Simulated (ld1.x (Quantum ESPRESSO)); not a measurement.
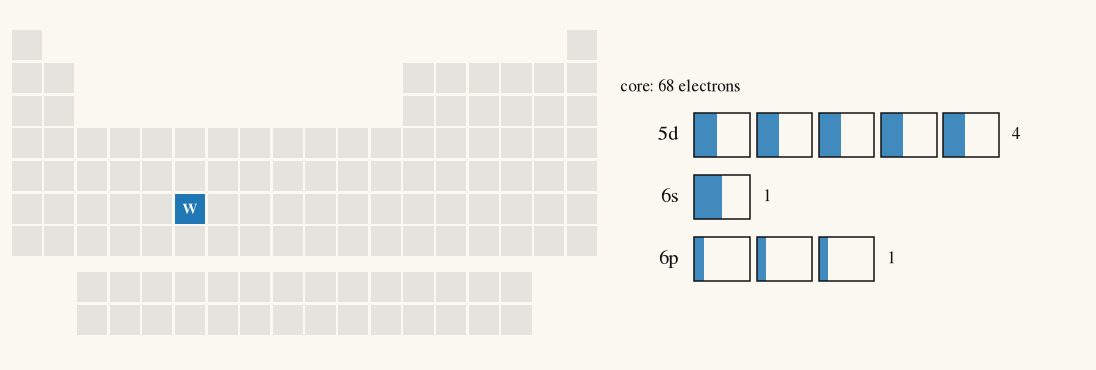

Figure 1. Left, the place of tungsten in the periodic table; right, the valence shells of the reference configuration: a box for each of the 2l + 1 orbitals, shaded by the share of the shell that is filled, with the electron count at the right. The shells are those of the unaltered input.

## Pseudopotential generation, with input and output: W

Tungsten (W, Z = 74), core [Xe] 4f14, reference valence 5d4 6s1 6p1, valence charge 6. (This line and the method describe the unaltered input from which the odd one was made.) Level asked for: ultrasoft potential, PBEsol, scalar-relativistic, made with ld1.x (Quantum ESPRESSO) 7.5.

## The input
```
 &input
   title='W', zed=74., rel=1, dft='PBESOL', iswitch=3,
   config='[Xe] 4f14 5d4 6s1 6p1',
   nld=3, rlderiv=4.55, eminld=-2.0, emaxld=5.0, deld=0.02
 /
 &inputp
   pseudotype=3, zval=1.0, tm=.true., lloc=-1, rcloc=1.60,
   nlcc=.true., new_core_ps=.true.,
   file_pseudopw='W.UPF', file_wfcaegen='ae.wfc', file_wfcncgen='nc.wfc', file_beta='beta', file_chi='chi', file_wfcusgen='us.wfc'
 /
6
6S  1  0   1.00   0.00  1.85  2.45  0.0
6S  1  0   0.00   0.70  1.85  2.45  0.0
6P  2  1   1.00   0.00  3.75  4.20  0.0
6P  2  1   0.00   1.30  3.75  4.20  0.0
5D  3  2   4.00   0.00  1.55  2.10  0.0
5D  3  2   0.00   1.00  1.55  2.10  0.0
 &test
   configts(1)='5d4 6s1 6p1'
 /
```

Launched with:
```bash
ld1.x < W.in > W.out
```

## Log
```
     Program LD1 v.7.5

 %%%%%%%%%%%%%%%%%%%%%%%%%%%%%%%%%%%%%%%%%%%%%%%%%%%%%%%%%%%%%%%%%%%%%%%%%%%%%%
     Error in routine ld1_readin (1):
     supplied (  1.00) and calculated (  6.00) valence charge do not match
 %%%%%%%%%%%%%%%%%%%%%%%%%%%%%%%%%%%%%%%%%%%%%%%%%%%%%%%%%%%%%%%%%%%%%%%%%%%%%%

     stopping ...
```

## What the run reported

- outcome: refused by the program
- hardware: 1 CPU thread, shared host

## What went wrong

The input is odd on purpose: valence charge typed as zval=1.0. The generator stopped with the message “ld1_readin: supplied (  1.00) and calculated (  6.00) valence charge do not match”.

Time and hardware: the calculation behind this lasted 0.65 s of wall time on one thread (processor not recorded).
